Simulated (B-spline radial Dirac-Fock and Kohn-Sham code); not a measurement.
Hassium (Z = 108). Computed with a B-spline radial code: a Dirac–Hartree–Slater potential of the neutral atom, no hole, surface-current nucleus.

Before looking at the plot, say what to expect. Its caption: Internal conversion coefficients by shell for magnetic multipoles at a transition energy of 70.6 keV (K and L shells).

The shells shown sum to 52.8 (M1), 1120 (M2), 31200 (M3), 619000 (M4), 8.97 × 10⁶ (M5). The largest bar is L1 for M1, L1 for M2, L3 for M3, L3 for M4, L3 for M5. The K shell is closed at this energy.

Here it is:

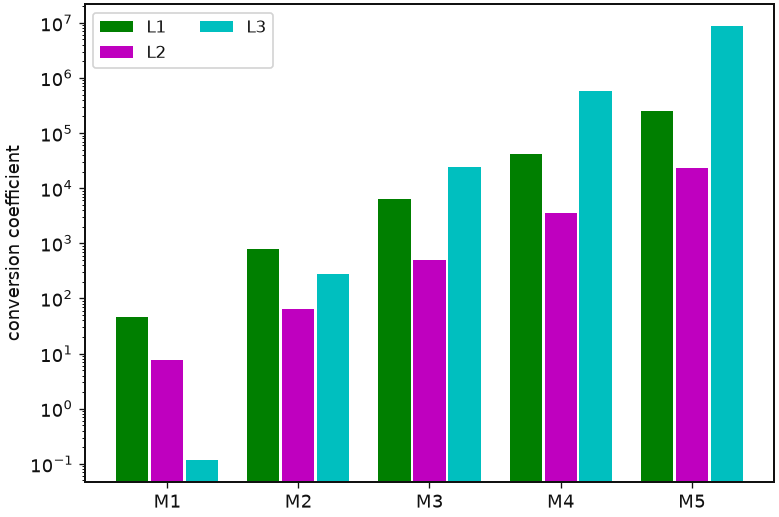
